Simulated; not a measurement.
# 1T-BiTeI, 2 layers: electron bands

1T-BiTeI, 2 layers; a = 4.343 Å in the plane. The bands below were calculated with the PBE functional and spin–orbit coupling (a plane-wave cutoff of 420 eV and 12 × 12 × 1 k-points). Zero is the top of the valence band.

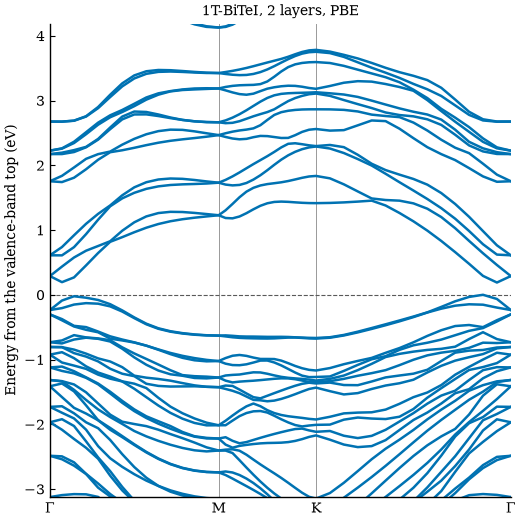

On the lines shown, the highest filled state is between Γ and K (about 14 % of the way from Γ), the lowest empty one between Γ and K (about 7 % of the way from Γ). That makes an indirect gap of 0.19 eV. Vertical transitions start at 0.25 eV, between Γ and K (about 7 % of the way from Γ). Another minimum, between Γ and M (about 7 % of the way from Γ), lies only 6 meV higher. Gaps from PBE tend to fall short of measured ones, often by a third or more.

Measured cost: 7.1 min on 4 threads of Arm Neoverse V2, shared host (SCF and bands, PBE, spin-orbit, BiTeI, 6 atoms, k-mesh 12×12×1, cutoff 420 eV).
